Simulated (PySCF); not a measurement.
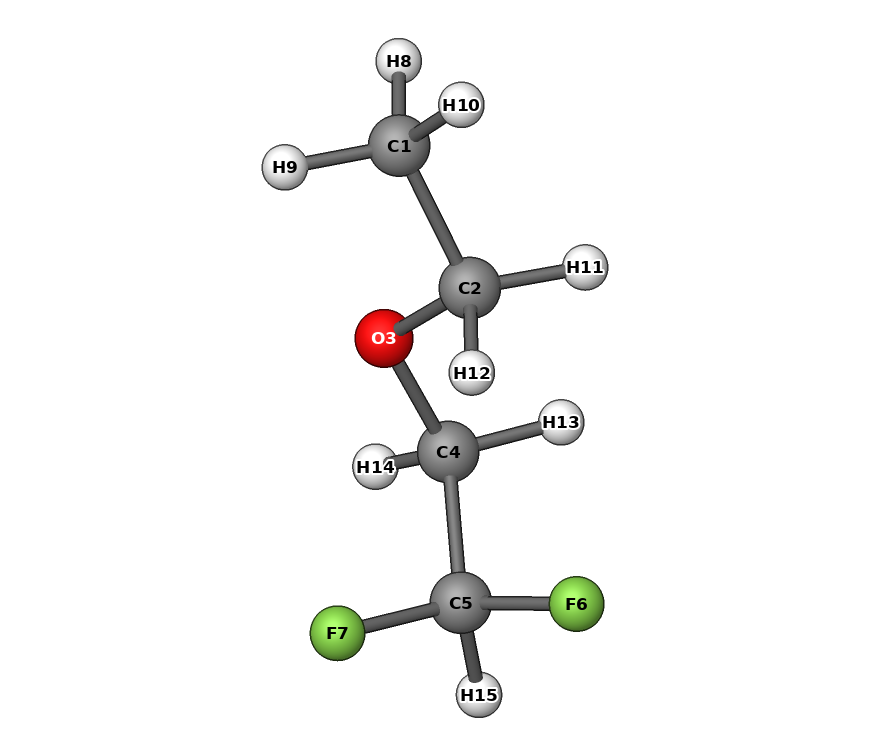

The questions are on isotropic NMR shieldings of the F atoms. Geometry: an end point of a reaction path computed with GFN2-xTB. Level of theory: GIAO PBE0/pcSseg-1 NMR shielding, non-relativistic, gas phase (PySCF 2.14.0).

List the isotropic NMR shieldings of the F atoms.

```
atom  σ (ppm)
  F6    299.5
  F7    321.6
```

Run time: the PBE0/pcSseg-1 NMR shielding run behind this (15 atoms in its input) took 8 s of wall time on one thread of AMD EPYC 9R45, with a peak memory of 0.82 GiB. The host was shared, so the time is rough.
